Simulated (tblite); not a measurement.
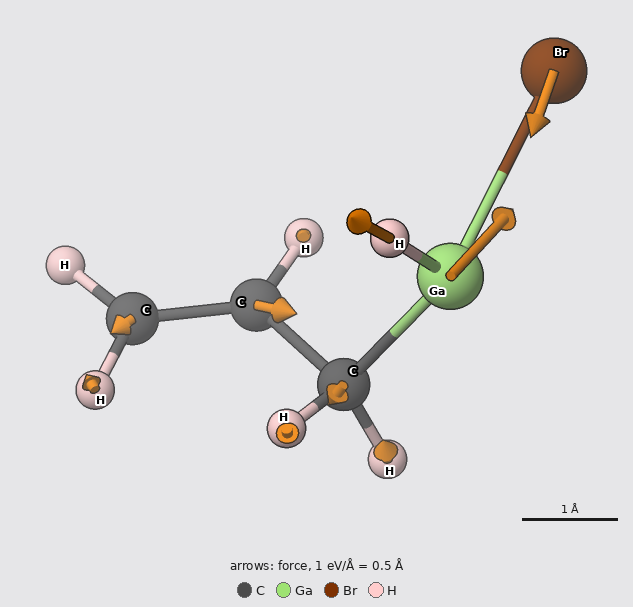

Starting geometry of C3H6BrGa with the computed forces as orange arrows. Style: ball-and-stick. Shown at a tilt.

Level of theory: GFN2-xTB geometry optimisation, gas phase in tblite. 

What follows when this structure is relaxed?

It isn't relaxed: the largest force vector, on the Ga atom, is 3.28 eV/Å. The final displacements have little in common with the starting forces (cosine between the two patterns −0.05). The energy falls by 82.4 kJ/mol in 120 geometry steps. The largest move after the best rigid fit is that of the Br atom, 1.99 Å. Largest moves by element: Br 1.99 Å, H 1.75 Å, C 0.38 Å, Ga 0.27 Å. Near-neighbour distances that change, for instance: Br–Ga 2.523 → 2.289 Å, Ga–H 1.424 → 1.590 Å, C–Ga 2.031 → 2.073 Å, C–C 1.522 → 1.485 Å. Among the angles between lasting bonds that change: Ga–C–H 94.5° → 108.0°, C–Ga–H 115.6° → 128.4°, Ga–C–H 121.5° → 109.2°. Among other motions, groups turn about C–C by about 40°. The run took 1.1 s on 1 thread of Arm Neoverse N1 (shared host).
